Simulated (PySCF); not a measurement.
# C₆H₅OS₂ (SMILES CC(=S)C1=CC(=O)[CH]S1) (doublet): what the fields show

```xyz
14

C     2.3149   -0.2249   -0.3575
C     1.3487    0.6312    0.3890
S     1.8688    1.8618    1.3493
C    -0.0424    0.3558    0.2637
C    -0.6847   -0.6351   -0.4089
C    -2.1362   -0.6010   -0.2874
O    -2.9362   -1.3787   -0.8007
C    -2.4941    0.5223    0.5463
S    -1.1971    1.4145    1.1095
H     3.3297    0.1272   -0.1955
H     2.0913   -0.2051   -1.4238
H     2.2384   -1.2584   -0.0198
H    -0.1998   -1.3985   -0.9892
H    -3.5021    0.7883    0.8028
```

Geometry: GFN2-xTB.

These are results of PySCF, UKS B3LYP, pcH-1 on C H O S, non-relativistic, mean-field spin-orbit, GIAO, not measurements.

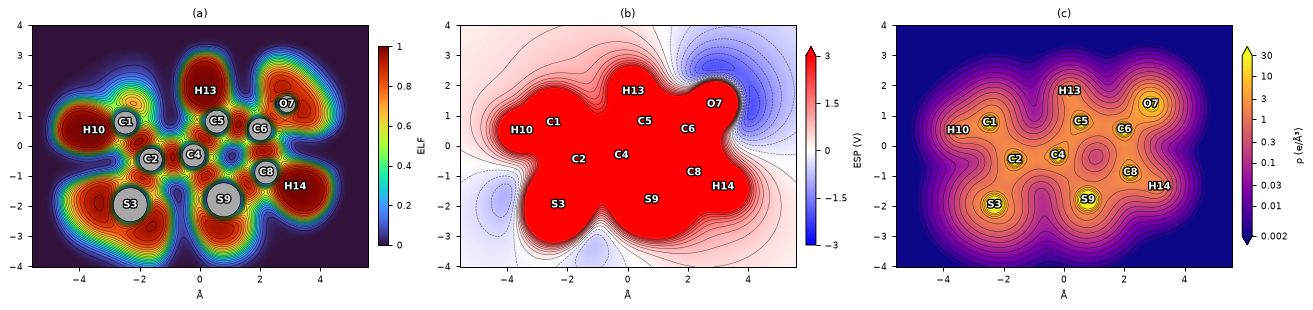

Figure 1. (a) ELF; (b) molecular electrostatic potential; (c) electron density on the plane of atoms C5, C6 and C8. Grey discs cover the atomic cores in the ELF map.

### What do the fields say about this system?

The section cuts through C, S, O and H sites.
C–O (1.23 Å): ρ is about 3.1 e/Å³ halfway; the ELF peaks at about 0.85 between the atoms (a short, multiple covalent bond).
C–C (1.36 Å): ρ at the midpoint is about 2.2 e/Å³; the ELF peaks at about 0.95 between the atoms (a covalent bond).
C–S (1.65 Å): the density is about 1.6 e/Å³ at the midpoint; the ELF peaks at about 0.90 between the atoms (a covalent bond).
C–H (1.07 Å): ρ at the midpoint is about 2.1 e/Å³; the ELF climbs to about 1 towards the hydrogen, as it does in any bond to H; an ordinary covalent bond to hydrogen.
C–C (1.42 Å): ρ at the midpoint is about 2 e/Å³; the ELF peaks at about 0.95 between the atoms (a covalent bond).
The ELF also peaks beside S9, S3 and O7, away from the bonds: non-bonding electrons, paired or unpaired.
In this plane, outside the dense part of the molecule, the potential is most negative (−2.0 V) near O7.

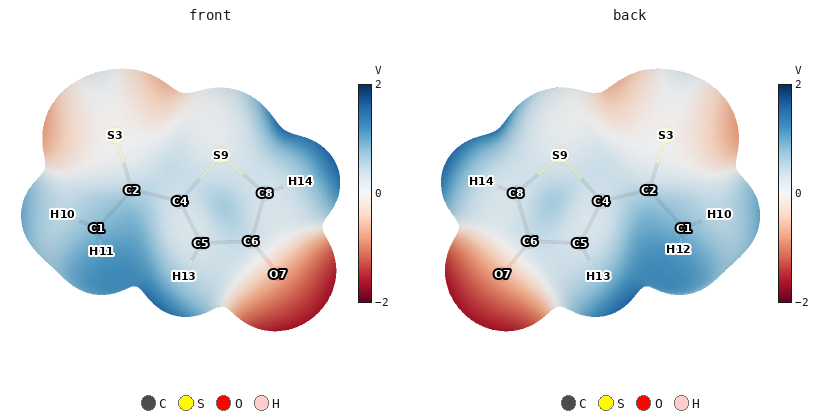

Figure 2. The electrostatic potential painted on the density surface at 0.002 e/bohr³, seen from the front and from behind; the colour scale runs from red (negative) to blue (positive).

### Describe the electrostatic potential map.

The most negative region (about −1.7 V) lies over O7, the most positive (about +1.5 V) over S9, H13 and H14. O7 is a likely acceptor of a hydrogen bond.

Time and hardware: the PySCF run behind this (14 atoms in its input) needed 2.4 min of wall time on one thread of Arm Neoverse V2, with a peak memory of 0.98 GiB. The host was shared, so the time is rough.
